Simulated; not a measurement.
**SiNH₆OF: geometry relaxation**

SiNH₆OF, computed with RHF/def2-SVP.

It belongs to a series of runs on one base structure; here: end point A relaxed. Figures and captions count atoms from 1; the log counts them from 0 in places.

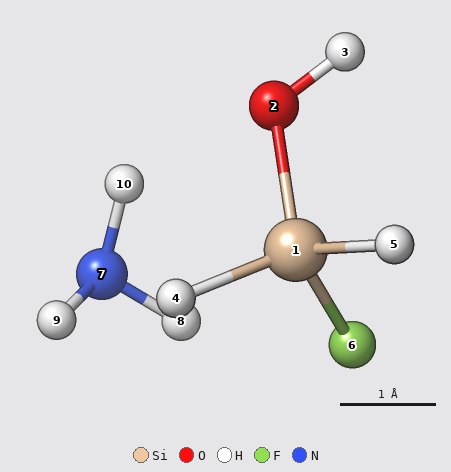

**Figure 1.** The starting structure (ball-and-stick view, seen at a tilt; atoms are numbered from 1 in the order of the input).

## Key numbers

| quantity | value |
| --- | --- |
| outcome | converged |
| total energy | −14177.2531 eV |
| mean-field energy | −14177.2531 eV |
| largest force (length of the vector) at the end | 0.008 eV/Å |
| hardware | 1 thread of Arm Neoverse V2, 24 GiB of memory available, shared host |
| wall time | 17 s |
| peak memory | 0.16 GiB |

## The input
```yaml
crystal:
  periodic: [false, false, false]
  atoms:
    - { symbol: Si, position_ang: [-0.11284, 0.127561, 0.102388] }
    - { symbol: O, position_ang: [-0.297934, 0.127362, 1.748394] }
    - { symbol: H, position_ang: [-1.146928, 0.323246, 2.115159] }
    - { symbol: H, position_ang: [1.298507, 0.278398, -0.233822] }
    - { symbol: H, position_ang: [-0.925659, 1.211595, -0.476356] }
    - { symbol: F, position_ang: [-0.710126, -1.217652, -0.546318] }
    - { symbol: "N", position_ang: [1.474782, -2.231474, 1.177245] }
    - { symbol: H, position_ang: [0.717502, -2.5662, 0.613833] }
    - { symbol: H, position_ang: [2.165889, -1.798346, 0.596765] }
    - { symbol: H, position_ang: [1.124605, -1.561989, 1.868712] }
basis:
  gaussian: { orbitals: def2-SVP }
hamiltonian:
  xc: hf
relax:
  f_tol: 0.03
  max_steps: 50
```

Launched with:
```bash
dft run input.yaml --threads 1 --pin off --max-ram 2048MiB --backend cpu --events-out ev --progress --plain --runs-dir out
```

## What the program printed
```
The last accepted step is kept in [file] (removed where the run ends without a failure and the disk answers)
Engine: dft, aarch64-unknown-linux-gnu
Functional definition: HF
  exchange = exact_x
  correlation = 0
933 factors; integrals over basis functions are off by at most 6.0e-4 eV
mean field evaluation 1: about -14173.0707 eV, gradient 4.5e1 eV
mean field evaluation 2: about -14173.1168 eV, gradient 4.5e1 eV
mean field evaluation 4: about -14177.0354 eV, gradient 2.9e0 eV
mean field evaluation 8: about -14177.0673 eV, gradient 2.4e-4 eV
mean field -14177.06725033 eV, -520.9976118882 hartree, gradient 1.3e-5 eV, S^2 0.000000; 0 other end points of the search recorded, 0 dependent functions left out
the calculation of the forces begins
reference -14177.06725033 eV, -520.9976118882 hartree; 22, 22 occupied and 68, 68 virtual orbitals, 933 factors
relax step   1: F+E_penalty+E_count = -14177.06725033 eV  Δ(F+E_penalty+E_count) = +0.000e0 eV  max|allowed force component| = 9.513e-1 eV/Å  Δτ_max = 0.0000 Å  (33 SCF iters, accepted)
these checks for a lower state are left out or cut short: starts, cluster_reference, orbital_swaps, neighbouring_geometries, increment
933 factors; integrals over basis functions are off by at most 6.1e-4 eV
mean field evaluation 16: about -14177.2146 eV, gradient 2.6e-3 eV
mean field -14177.21461064 eV, -521.0030272797 hartree, gradient 2.8e-5 eV, S^2 0.000000; 0 other end points of the search recorded, 0 dependent functions left out
the calculation of the forces begins
reference -14177.21461064 eV, -521.0030272797 hartree; 22, 22 occupied and 68, 68 virtual orbitals, 933 factors
relax step   2: F+E_penalty+E_count = -14177.21461064 eV  Δ(F+E_penalty+E_count) = -1.474e-1 eV  max|allowed force component| = 4.761e-1 eV/Å  Δτ_max = 0.1950 Å  (31 SCF iters, accepted)
these checks for a lower state are left out or cut short: starts, cluster_reference, orbital_swaps, neighbouring_geometries, increment
933 factors; integrals over basis functions are off by at most 6.2e-4 eV
mean field -14177.24039326 eV, -521.0039747737 hartree, gradient 2.8e-5 eV, S^2 0.000000; 0 other end points of the search recorded, 0 dependent functions left out
the calculation of the forces begins
reference -14177.24039326 eV, -521.0039747737 hartree; 22, 22 occupied and 68, 68 virtual orbitals, 933 factors
relax step   3: F+E_penalty+E_count = -14177.24039326 eV  Δ(F+E_penalty+E_count) = -2.578e-2 eV  max|allowed force component| = 2.215e-1 eV/Å  Δτ_max = 0.1493 Å  (31 SCF iters, accepted)
these checks for a lower state are left out or cut short: starts, cluster_reference, orbital_swaps, neighbouring_geometries, increment
933 factors; integrals over basis functions are off by at most 6.2e-4 eV
mean field evaluation 32: about -14177.2453 eV, gradient 2.7e-5 eV
mean field -14177.24530536 eV, -521.0041552901 hartree, gradient 2.7e-5 eV, S^2 0.000000; 0 other end points of the search recorded, 0 dependent functions left out
the calculation of the forces begins
reference -14177.24530536 eV, -521.0041552901 hartree; 22, 22 occupied and 68, 68 virtual orbitals, 933 factors
relax step   4: F+E_penalty+E_count = -14177.24530536 eV  Δ(F+E_penalty+E_count) = -4.912e-3 eV  max|allowed force component| = 1.992e-1 eV/Å  Δτ_max = 0.1101 Å  (31 SCF iters, accepted)
these checks for a lower state are left out or cut short: starts, cluster_reference, orbital_swaps, neighbouring_geometries, increment
933 factors; integrals over basis functions are off by at most 6.2e-4 eV
mean field -14177.24726698 eV, -521.0042273783 hartree, gradient 2.7e-5 eV, S^2 0.000000; 0 other end points of the search recorded, 0 dependent functions left out
the calculation of the forces begins
reference -14177.24726698 eV, -521.0042273783 hartree; 22, 22 occupied and 68, 68 virtual orbitals, 933 factors
relax step   5: F+E_penalty+E_count = -14177.24726698 eV  Δ(F+E_penalty+E_count) = -1.962e-3 eV  max|allowed force component| = 1.718e-1 eV/Å  Δτ_max = 0.0436 Å  (31 SCF iters, accepted)
these checks for a lower state are left out or cut short: starts, cluster_reference, orbital_swaps, neighbouring_geometries, increment
933 factors; integrals over basis functions are off by at most 5.8e-4 eV
mean field -14177.25141891 eV, -521.0043799587 hartree, gradient 2.7e-5 eV, S^2 0.000000; 0 other end points of the search recorded, 0 dependent functions left out
the calculation of the forces begins
reference -14177.25141891 eV, -521.0043799587 hartree; 22, 22 occupied and 68, 68 virtual orbitals, 933 factors
relax step   6: F+E_penalty+E_count = -14177.25141891 eV  Δ(F+E_penalty+E_count) = -4.152e-3 eV  max|allowed force component| = 5.324e-2 eV/Å  Δτ_max = 0.1172 Å  (31 SCF iters, accepted)
these checks for a lower state are left out or cut short: starts, cluster_reference, orbital_swaps, neighbouring_geometries, increment
933 factors; integrals over basis functions are off by at most 5.8e-4 eV
mean field -14177.25239093 eV, -521.0044156799 hartree, gradient 2.7e-5 eV, S^2 0.000000; 0 other end points of the search recorded, 0 dependent functions left out
the calculation of the forces begins
reference -14177.25239093 eV, -521.0044156799 hartree; 22, 22 occupied and 68, 68 virtual orbitals, 933 factors
relax step   7: F+E_penalty+E_count = -14177.25239093 eV  Δ(F+E_penalty+E_count) = -9.720e-4 eV  max|allowed force component| = 5.543e-2 eV/Å  Δτ_max = 0.0429 Å  (31 SCF iters, accepted)
these checks for a lower state are left out or cut short: starts, cluster_reference, orbital_swaps, neighbouring_geometries, increment
933 factors; integrals over basis functions are off by at most 5.7e-4 eV
mean field -14177.25275165 eV, -521.0044289363 hartree, gradient 2.7e-5 eV, S^2 0.000000; 0 other end points of the search recorded, 0 dependent functions left out
the calculation of the forces begins
reference -14177.25275165 eV, -521.0044289363 hartree; 22, 22 occupied and 68, 68 virtual orbitals, 933 factors
relax step   8: F+E_penalty+E_count = -14177.25275165 eV  Δ(F+E_penalty+E_count) = -3.607e-4 eV  max|allowed force component| = 7.341e-2 eV/Å  Δτ_max = 0.0425 Å  (31 SCF iters, accepted)
these checks for a lower state are left out or cut short: starts, cluster_reference, orbital_swaps, neighbouring_geometries, increment
933 factors; integrals over basis functions are off by at most 5.7e-4 eV
mean field evaluation 64: about -14177.2530 eV, gradient 2.9e-4 eV
mean field -14177.25301003 eV, -521.0044384314 hartree, gradient 2.7e-5 eV, S^2 0.000000; 0 other end points of the search recorded, 0 dependent functions left out
the calculation of the forces begins
reference -14177.25301003 eV, -521.0044384314 hartree; 22, 22 occupied and 68, 68 virtual orbitals, 933 factors
relax step   9: F+E_penalty+E_count = -14177.25301003 eV  Δ(F+E_penalty+E_count) = -2.584e-4 eV  max|allowed force component| = 4.687e-2 eV/Å  Δτ_max = 0.0220 Å  (32 SCF iters, accepted)
these checks for a lower state are left out or cut short: starts, cluster_reference, orbital_swaps, neighbouring_geometries, increment
933 factors; integrals over basis functions are off by at most 5.6e-4 eV
mean field -14177.25310219 eV, -521.0044418182 hartree, gradient 2.7e-5 eV, S^2 0.000000; 0 other end points of the search recorded, 0 dependent functions left out
the calculation of the forces begins
reference -14177.25310219 eV, -521.0044418182 hartree; 22, 22 occupied and 68, 68 virtual orbitals, 933 factors
relax step  10: F+E_penalty+E_count = -14177.25310219 eV  Δ(F+E_penalty+E_count) = -9.216e-5 eV  max|allowed force component| = 6.489e-3 eV/Å  Δτ_max = 0.0149 Å  (32 SCF iters, accepted)
```

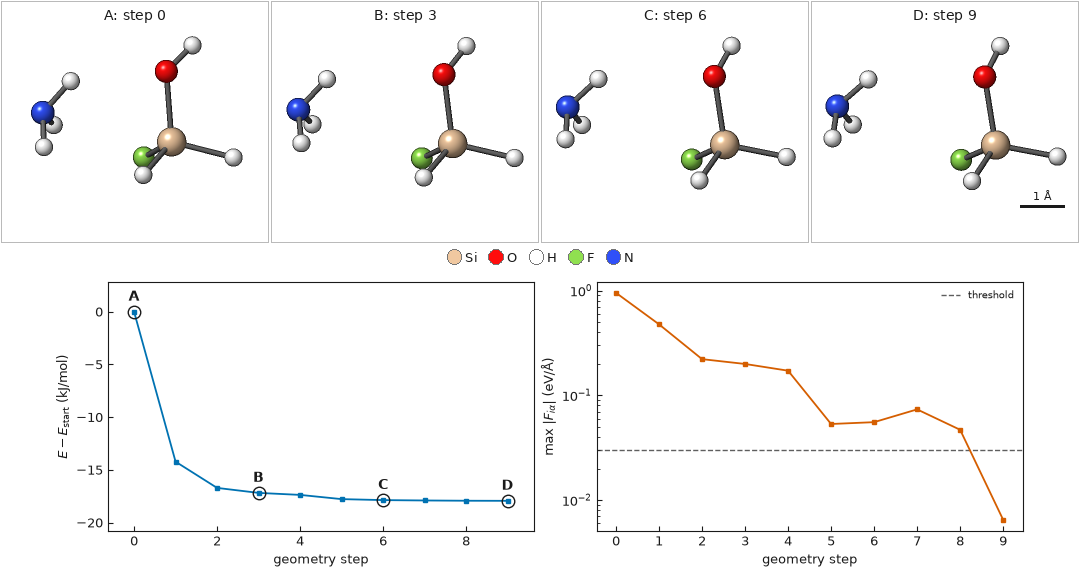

**Figure 2.** Frames of the relaxation (ball-and-stick view, seen on its broad side) above the curves, on which the letters mark them (the first geometry is step 0 here and step 1 in the log).

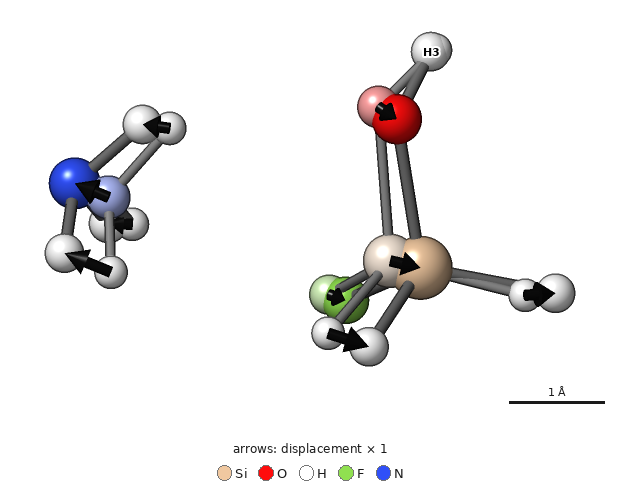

**Figure 3.** Start (faint) and end (solid) with the displacements as black arrows, at true length (ball-and-stick view, seen on its broad side). The two geometries are laid on each other by the best rigid fit. H9 moves most after the best rigid fit: 0.53 Å. By element the largest moves are H 0.53 Å, N 0.39 Å, Si 0.33 Å, O 0.25 Å, F 0.20 Å. Among the contacts that change: Si1–O2 1.656 → 1.634 Å, N7–H10 1.024 → 1.005 Å, Si1–H4 1.459 → 1.464 Å. Among the angles that change: Si1–O2–H3 119.1° → 122.0°, H8–N7–H9 109.9° → 107.2°, O2–Si1–H5 109.2° → 111.6°. The energy falls by 17.9 kJ/mol in 9 geometry steps. Largest force component: 0.95 eV/Å at the start, 0.0065 eV/Å at the end. (Atoms are counted from 1 in the order of the input.)

```
933 factors; integrals over basis functions are off by at most 5.6e-4 eV
mean field -14177.25310219 eV, -521.0044418182 hartree, gradient 2.7e-5 eV, S^2 0.000000; 1 other end points of the search recorded, 0 dependent functions left out
the calculation of the forces begins
reference -14177.25310219 eV, -521.0044418182 hartree; 22, 22 occupied and 68, 68 virtual orbitals, 933 factors
Total energy: -14177.25310219 eV, -521.0044418182 hartree
Atom 0 at    -0.272005     0.395033    -0.007970 Å, force    -0.001218     0.001979    -0.004893 eV/Å
Atom 1 at    -0.301733     0.343132     1.625217 Å, force     0.002132     0.001986     0.003607 eV/Å
Atom 2 at    -1.110180     0.283431     2.109990 Å, force     0.000488    -0.001936    -0.005833 eV/Å
Atom 3 at     1.108076     0.648758    -0.423815 Å, force    -0.003755    -0.002425     0.002259 eV/Å
Atom 4 at    -1.225255     1.382841    -0.536465 Å, force     0.001540    -0.004607     0.002469 eV/Å
Atom 5 at    -0.728910    -1.030155    -0.601553 Å, force     0.000982     0.005153     0.002025 eV/Å
Atom 6 at     1.594572    -2.559422     1.348171 Å, force     0.002695     0.001055     0.003453 eV/Å
Atom 7 at     0.882996    -2.752022     0.664709 Å, force    -0.006489    -0.002558    -0.003971 eV/Å
Atom 8 at     2.392388    -2.199349     0.853600 Å, force     0.002756     0.000927     0.000183 eV/Å
Atom 9 at     1.247848    -1.819746     1.934116 Å, force     0.000868     0.000425     0.000702 eV/Å
Dipole moment:    -0.310715     0.594347    -0.059872 e Å
```

## Trajectory as extended XYZ (Å, eV, eV/Å), 10 frames, from step=1 to step=10
```
10
Properties=species:S:1:pos:R:3:forces:R:3 step=1 energy=-14177.06725
Si   -0.1128    0.1276    0.1024   -0.3446   0.4934   0.3915
O    -0.2979    0.1274    1.7484   -0.0289   0.0472  -0.6084
H    -1.1469    0.3232    2.1152    0.0267  -0.0030   0.0197
H     1.2985    0.2784   -0.2338   -0.0089  -0.0040  -0.0288
H    -0.9257    1.2116   -0.4764    0.0044   0.0097   0.0080
F    -0.7101   -1.2177   -0.5463   -0.0119  -0.0219  -0.0124
N     1.4748   -2.2315    1.1772   -0.0695   0.2436   0.9513
H     0.7175   -2.5662    0.6138    0.0198   0.0008   0.0092
H     2.1659   -1.7983    0.5968    0.0152   0.0001  -0.0068
H     1.1246   -1.5620    1.8687    0.3977  -0.7657  -0.7234
10
Properties=species:S:1:pos:R:3:forces:R:3 step=2 energy=-14177.21461
Si   -0.1945    0.2436    0.0549   -0.1072   0.1052   0.3825
O    -0.3311    0.2067    1.6989   -0.0984   0.0532  -0.4761
H    -1.1747    0.3637    2.0975    0.0844  -0.0436   0.0151
H     1.2166    0.3918   -0.2892    0.0297  -0.0264  -0.0231
H    -1.0253    1.3171   -0.5079   -0.0331   0.0369  -0.0024
F    -0.7580   -1.1213   -0.5860    0.0382   0.0164   0.0514
N     1.5697   -2.3791    1.2428    0.0423  -0.1702   0.2825
H     0.8061   -2.6793    0.6660   -0.0145   0.0402  -0.0385
H     2.2556   -1.9292    0.6674    0.0078   0.0615  -0.0425
H     1.2233   -1.7217    1.9216    0.0507  -0.0731  -0.1489
10
Properties=species:S:1:pos:R:3:forces:R:3 step=3 energy=-14177.24039
Si   -0.2359    0.3104    0.0404    0.1075  -0.0352   0.0059
O    -0.3507    0.2742    1.6712   -0.2215   0.0703   0.0634
H    -1.1917    0.3973    2.0901    0.1722  -0.0574  -0.0120
H     1.1823    0.4419   -0.3046   -0.0747   0.0349  -0.0397
H    -1.0821    1.3756   -0.5198    0.0099  -0.0220  -0.0357
F    -0.7753   -1.0784   -0.5692   -0.0185   0.0565  -0.0196
N     1.6275   -2.4645    1.2860   -0.0477  -0.0499  -0.0744
H     0.8966   -2.7973    0.6793    0.0525   0.0037   0.0259
H     2.3017   -1.9947    0.7072    0.0212  -0.0209   0.0050
H     1.2155   -1.7721    1.8852   -0.0009   0.0200   0.0813
10
Properties=species:S:1:pos:R:3:forces:R:3 step=4 energy=-14177.24531
Si   -0.2519    0.3284    0.0269    0.0733  -0.0179   0.0215
O    -0.3597    0.2852    1.6582   -0.1922   0.0639   0.0364
H    -1.1981    0.3958    2.0852    0.1616  -0.0510  -0.0254
H     1.1624    0.4644   -0.3285   -0.0448   0.0173  -0.0202
H    -1.0993    1.3928   -0.5325    0.0023  -0.0082  -0.0155
F    -0.7957   -1.0564   -0.5874   -0.0026   0.0196  -0.0068
N     1.6436   -2.5032    1.2896   -0.1992   0.0621  -0.0591
H     0.8838   -2.7581    0.6754    0.1503   0.0425   0.1372
H     2.3251   -2.0211    0.7288    0.0110  -0.0246   0.0177
H     1.2775   -1.8355    1.9505    0.0403  -0.1037  -0.0858
10
Properties=species:S:1:pos:R:3:forces:R:3 step=5 energy=-14177.24727
Si   -0.2594    0.3388    0.0246    0.0591  -0.0093  -0.0022
O    -0.3624    0.2962    1.6558   -0.1718   0.0541   0.0404
H    -1.1995    0.3944    2.0881    0.1518  -0.0459  -0.0286
H     1.1524    0.4793   -0.3372   -0.0282   0.0128  -0.0090
H    -1.1099    1.4001   -0.5359   -0.0028  -0.0079  -0.0068
F    -0.8006   -1.0478   -0.5876   -0.0033   0.0108  -0.0029
N     1.6457   -2.5166    1.2982   -0.1086   0.0881  -0.0465
H     0.8958   -2.7640    0.6720    0.0771   0.0110   0.0765
H     2.3482   -2.0538    0.7462   -0.0075  -0.0321   0.0315
H     1.2775   -1.8342    1.9417    0.0343  -0.0817  -0.0526
10
Properties=species:S:1:pos:R:3:forces:R:3 step=6 energy=-14177.25142
Si   -0.2620    0.3700    0.0006   -0.0436   0.0266   0.0208
O    -0.3129    0.3234    1.6335    0.0532  -0.0375  -0.0019
H    -1.1292    0.3244    2.1075   -0.0292  -0.0047   0.0113
H     1.1285    0.5730   -0.4035    0.0168   0.0041  -0.0048
H    -1.1767    1.3952   -0.5207   -0.0062   0.0188  -0.0479
F    -0.7669   -1.0321   -0.6070    0.0073  -0.0058   0.0221
N     1.6194   -2.5334    1.3329   -0.0199  -0.0097   0.0169
H     0.9091   -2.7992    0.6729    0.0003   0.0083  -0.0027
H     2.3597   -2.0937    0.8145    0.0094   0.0040  -0.0027
H     1.2187   -1.8351    1.9352    0.0117  -0.0040  -0.0110
10
Properties=species:S:1:pos:R:3:forces:R:3 step=7 energy=-14177.25239
Si   -0.2672    0.3739    0.0001    0.0086   0.0209   0.0001
O    -0.3109    0.3261    1.6333    0.0033  -0.0120  -0.0069
H    -1.1252    0.3131    2.1115   -0.0056  -0.0055  -0.0005
H     1.1217    0.5858   -0.4065    0.0147   0.0075  -0.0011
H    -1.1862    1.3911   -0.5313   -0.0115   0.0041  -0.0093
F    -0.7595   -1.0348   -0.6028   -0.0103  -0.0105   0.0171
N     1.6088   -2.5400    1.3334    0.0055   0.0285  -0.0311
H     0.8957   -2.7643    0.6597    0.0382   0.0169   0.0260
H     2.3781   -2.1288    0.8309   -0.0554  -0.0296   0.0270
H     1.2325   -1.8296    1.9378    0.0124  -0.0202  -0.0215
10
Properties=species:S:1:pos:R:3:forces:R:3 step=8 energy=-14177.25275
Si   -0.2688    0.3835   -0.0045   -0.0044   0.0243  -0.0059
O    -0.3011    0.3354    1.6288   -0.0539  -0.0125   0.0374
H    -1.1107    0.2931    2.1156    0.0575   0.0014  -0.0486
H     1.1148    0.6178   -0.4194   -0.0018   0.0019   0.0029
H    -1.2084    1.3843   -0.5334    0.0034  -0.0042   0.0005
F    -0.7438   -1.0340   -0.6012   -0.0030  -0.0065   0.0125
N     1.5965   -2.5478    1.3414    0.0380   0.0290  -0.0408
H     0.8908   -2.7539    0.6547    0.0253   0.0076   0.0144
H     2.3886   -2.1644    0.8517   -0.0734  -0.0316   0.0381
H     1.2299   -1.8215    1.9324    0.0123  -0.0094  -0.0106
10
Properties=species:S:1:pos:R:3:forces:R:3 step=9 energy=-14177.25301
Si   -0.2721    0.3915   -0.0062    0.0025   0.0072  -0.0067
O    -0.3046    0.3420    1.6271    0.0112   0.0017  -0.0063
H    -1.1137    0.2922    2.1114   -0.0107  -0.0034  -0.0008
H     1.1108    0.6348   -0.4196   -0.0093   0.0007   0.0018
H    -1.2183    1.3851   -0.5376    0.0075  -0.0079   0.0064
F    -0.7372   -1.0308   -0.5999   -0.0005   0.0018   0.0050
N     1.5983   -2.5573    1.3448    0.0310   0.0245  -0.0225
H     0.8884   -2.7551    0.6607    0.0060  -0.0006   0.0001
H     2.3931   -2.1859    0.8513   -0.0469  -0.0192   0.0272
H     1.2430   -1.8240    1.9339    0.0090  -0.0047  -0.0043
10
Properties=species:S:1:pos:R:3:forces:R:3 step=10 energy=-14177.25310
Si   -0.2720    0.3950   -0.0080   -0.0012   0.0020  -0.0049
O    -0.3017    0.3431    1.6252    0.0021   0.0020   0.0036
H    -1.1102    0.2834    2.1100    0.0005  -0.0019  -0.0058
H     1.1081    0.6488   -0.4238   -0.0038  -0.0024   0.0023
H    -1.2253    1.3828   -0.5365    0.0015  -0.0046   0.0025
F    -0.7289   -1.0302   -0.6016    0.0010   0.0052   0.0020
N     1.5946   -2.5594    1.3482    0.0027   0.0011   0.0035
H     0.8830   -2.7520    0.6647   -0.0065  -0.0026  -0.0040
H     2.3924   -2.1993    0.8536    0.0028   0.0009   0.0002
H     1.2478   -1.8197    1.9341    0.0009   0.0004   0.0007
```
